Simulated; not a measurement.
The calculation's input:

```
crystal:
  periodic: [false, false, false]
  atoms:
    - {symbol: B, position_ang: [-0.829268, 0.650994, -0.619846]}
    - {symbol: C, position_ang: [2.021359, -0.369804, 1.263198]}
    - {symbol: C, position_ang: [-0.358471, -0.269086, -1.785542]}
    - {symbol: C, position_ang: [-1.738159, 0.208806, 0.565650]}
    - {symbol: H, position_ang: [1.781664, 0.634938, 0.915593]}
    - {symbol: Cl, position_ang: [-0.380348, 2.366031, -0.705060]}
    - {symbol: H, position_ang: [2.978842, -0.678529, 0.844705]}
    - {symbol: H, position_ang: [2.081572, -0.371436, 2.351126]}
    - {symbol: H, position_ang: [1.246589, -1.066659, 0.943736]}
    - {symbol: H, position_ang: [-0.393648, -1.331619, -1.537626]}
    - {symbol: H, position_ang: [-1.042863, -0.111758, -2.630557]}
    - {symbol: H, position_ang: [0.636741, -0.010365, -2.152757]}
    - {symbol: H, position_ang: [-1.504911, 0.731930, 1.495247]}
    - {symbol: H, position_ang: [-1.727920, -0.869050, 0.738293]}
    - {symbol: H, position_ang: [-2.771178, 0.485709, 0.313840]}
basis:
  gaussian: {orbitals: def2-TZVPP}
hamiltonian: {xc: pbe0, dispersion: d4}
output: {orbitals: {seedname: orbitals}}
```

Run with:

```sh
dft run in.yaml --threads 8 --pin off --events-out ev --progress --plain --max-ram 19148MiB
```

The product side of a reaction path; geometry: PBE0-D4/def2-TZVP.

Computed with RKS PBE0-D4/def2-TZVPP.

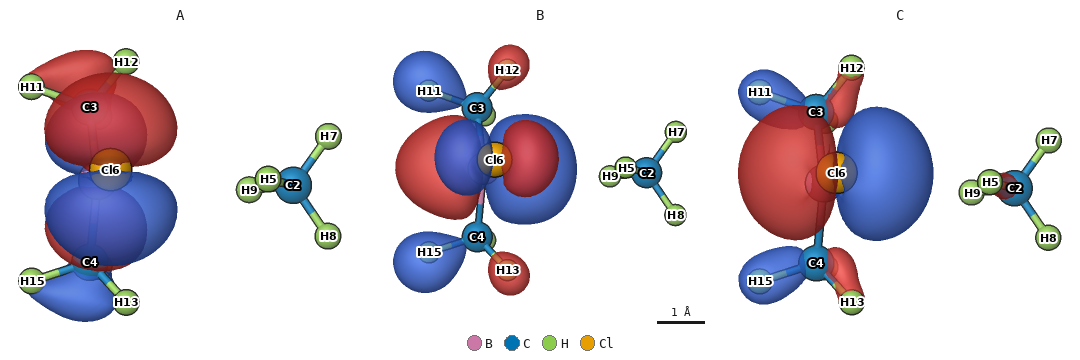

C2H6BCl···CH4. Three frontier orbitals at ±0.1 Å⁻³ᐟ² (red and blue are the two phases), in no order.

> Which picture is the HOMO−1, the HOMO and the LUMO?

C is the HOMO−1 (−9.31 eV). By Hirshfeld shares it lies mainly on Cl6 (about 80 %) and B1 (about 5 %); largely a lone pair of Cl6. A is the HOMO (−8.29 eV). Its weight (Hirshfeld) is mainly on Cl6 (about 60 %), C3 (about 10 %), C4 (about 10 %) and B1 (about 10 %). B is the LUMO (−0.70 eV). It lies mainly on B1 (about 45 %), Cl6 (about 15 %), C3 (about 10 %) and C4 (about 10 %).

> What is the HOMO–LUMO gap?

7.59 eV between the orbital energies.

Cost: the PBE0-D4/def2-TZVPP run behind this (15 atoms in its input) needed 2.6 s of wall time on 8 threads of Arm Neoverse V1. The host was shared, and the program was a development build.
